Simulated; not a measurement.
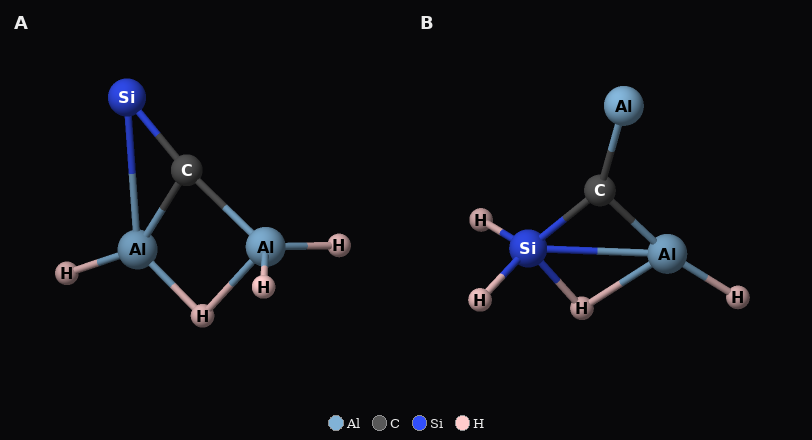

2 stationary structures of one formula. Geometries: PBE0-D4/def2-TZVP. Electronic energies: RHF-CCSD(T) (frozen core)/def2-TZVPP, without zero-point energy. No frequency run is at hand to confirm each as a minimum. Each is one conformer, not always the lowest.

Which is lowest in energy, and by how much?

A is lowest (Cs); B lies 8.6 kcal/mol above it (Cs).

Give E(B) − E(A) in kcal/mol at these levels too: PBE-D4/def2-TZVPP; ωB97M-V/def2-TZVPP; B3LYP-D4/def2-TZVPP; PBE0-D4/def2-TZVP; RHF-CCSD(T) (frozen core)/def2-TZVPP; PBE0-D4/def2-TZVPP; r2SCAN-D4/def2-TZVPP.

| level | E(B) − E(A) (kcal/mol) |
| --- | --- |
| PBE-D4/def2-TZVPP | +5.7 |
| ωB97M-V/def2-TZVPP | +8.8 |
| B3LYP-D4/def2-TZVPP | +7.3 |
| PBE0-D4/def2-TZVP | +5.3 |
| RHF-CCSD(T) (frozen core)/def2-TZVPP | +8.6 |
| PBE0-D4/def2-TZVPP | +5.2 |
| r2SCAN-D4/def2-TZVPP | +8.2 |

Timing: 14 timed runs behind this (inputs of 8 atoms) took 3.3 to 58 s of wall time each (median 7.3 s), on 2 threads of Arm Neoverse V1. The hosts were shared, and the program was a development build.
